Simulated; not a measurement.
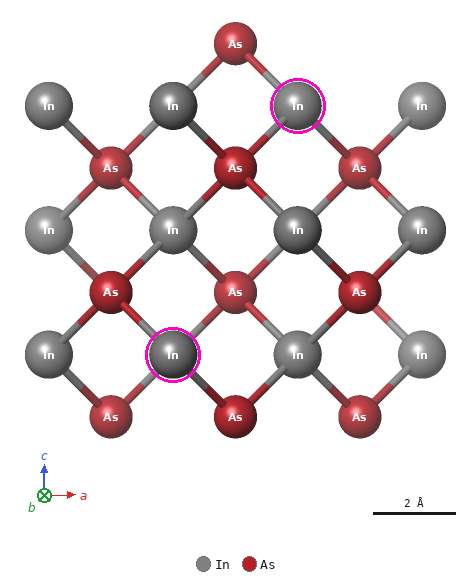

Perfect InAs. Style: ball-and-stick. Shown: the atoms within 6.0 Å of one point, along the b axis.

Level of theory: DFT, PBEsol, PAW, plane waves. (plane-wave cutoff 420 eV; k-point mesh 1 × 1 × 1; mesh shifted by (0.25, 0.25, 0.25); collinear spin) Fermi-Dirac smearing of 0.01 eV. A uniform background neutralises the charged cell. The axes drawn are those of the host's conventional cell.

An indium atom is replaced by niobium and an indium atom is taken out (a vacancy), the two sites 7.5 Å apart at the ringed places, in charge state +1. The supercell has 64 sites, and the atoms are relaxed at the host's cell.

> Predict the relaxed surroundings of the defect.

In the host the In atom has 4 As at 2.64 Å; the Nb atom ends with 4 As at 2.48 to 2.50 Å. Around the empty In site the host had 4 As at 2.64 Å; after relaxation the nearest atoms are 4 As at 1.97 to 2.33 Å. Of the host's atoms, an arsenic atom moves furthest from its site, by 0.67 Å. The Nb atom itself moves 0.08 Å from where it was put. The cell's net moment is 1.99 μB.

The relaxed defect, seen from the same direction:

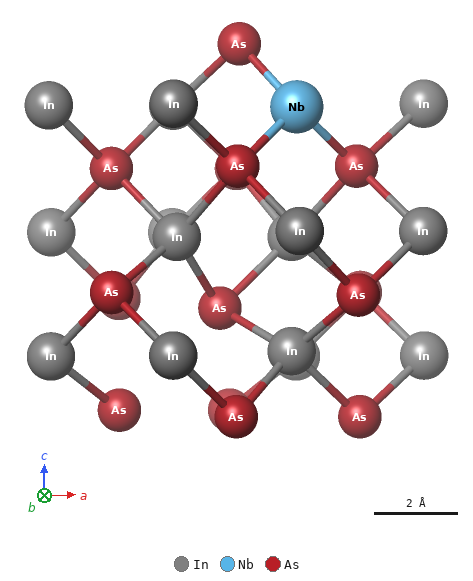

Limits of the set-up: the cell is charged, on a uniform background, and energies carry no finite-size correction.

The PBEsol relaxation behind this (63 atoms in its input) took 13 s of wall time on one NVIDIA GB200 GPU, with 8 threads of Arm Neoverse V2. The command was `dft run in.yaml --threads 8 --pin off --max-ram 118750MiB --runs-dir r --events-out ev --progress --plain --backend cuda --devices 0, --max-vram 170GiB`. The machine was shared, so the time is rough. The program was a development build.
